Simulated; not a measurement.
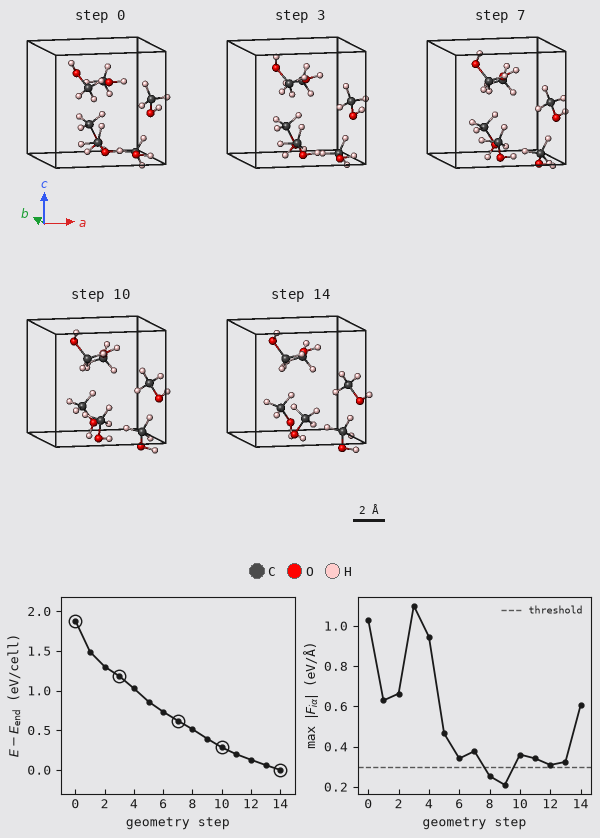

Frames of a relaxation of an amorphous cell of composition H$_{4}$CO, marked on the history of the run. Style: ball-and-stick. Shown: the cell of the calculation, slightly off an axis.

The cell holds 6 CH3OH. The run prepares the start of a later molecular dynamics calculation, from a guessed geometry.

Computed with DFT r2SCAN-D3(BJ), scalar-relativistic, plane waves, PAW. (plane-wave cutoff 500 eV; k-point mesh 1 × 1 × 1; occupations fermi dirac; smearing width 0.05 eV; no spin polarisation; atoms relaxed in a fixed cell; force threshold 0.3 eV/Å; at most 15 steps)

### Describe the path.

The relaxation stopped without meeting its thresholds, so the last structure isn't shown to be converged. It used up its limit of 15 steps. The energy falls by 1.881 eV per cell of the calculation in 14 geometry steps. The largest force component goes from 1 to 0.61 eV/Å. The forces were under the threshold at step 8 (counted from 0), but the run went on from there. The atom that moves furthest is an H atom (1.38 Å along [3 1 3]). Largest moves by element: H 1.38 Å, O 1.22 Å, C 0.80 Å. The cell stays as it was. Some distances before and after: C–O 1.423 → 1.438 Å, C–H 1.090 → 1.104 Å, H–O 0.970 → 0.981 Å, H–O 0.970 → 0.959 Å. Bond angles that change, for instance: C–O–H 107.4° → 110.8°, O–C–H 112.3° → 109.1°, O–C–H 106.3° → 109.0°. The run took 9.2 min on 1 thread of Arm Neoverse V1, on a shared host, peak memory 1 GiB. From step 0 to 3: an H atom moves most (0.58 Å), energy −0.699 eV per cell of the calculation. From step 3 to 7: an H atom moves most (0.67 Å), energy −0.561 eV per cell of the calculation. From step 7 to 10: an H atom moves most (0.55 Å), energy −0.336 eV per cell of the calculation. From step 10 to 14: an H atom moves most (0.78 Å), energy −0.284 eV per cell of the calculation.

```
step  E − E(0), meV/atom  largest force component, eV/Å
   0                0.00                         1.0302
   1              -10.90                         0.6292
   2              -16.08                         0.6632
   3              -19.42                         1.1001
   4              -23.73                         0.9453
   5              -28.34                         0.4652
   6              -31.90                         0.3409
   7              -35.02                         0.3774
   8              -38.00                         0.2535
   9              -41.29                         0.2097
  10              -44.36                         0.3604
  11              -46.76                         0.3411
  12              -48.69                         0.3087
  13              -50.55                         0.3240
  14              -52.26                         0.6058
```

Limits of the set-up: the periodic images lie only 7.4 Å apart, so the values are limited by the cell's size.
